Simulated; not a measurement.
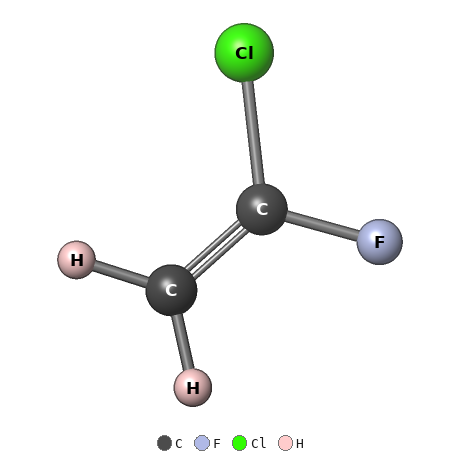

All atoms lie in one plane, which faces the viewer. The computed structure is the end point of a PBE0-D4/def2-TZVP optimisation. No frequency run is at hand to confirm it as a minimum.

Q: List the symmetry elements and name the point group.

A: It has 1 mirror plane, so the point group is Cs. The group has 2 operations. The geometry is achiral, and symmetry allows a dipole moment.

The PBE0-D4/def2-TZVP relaxation behind this (6 atoms in its input) took 26 s of wall time on 2 threads (processor not recorded). The program was a development build.
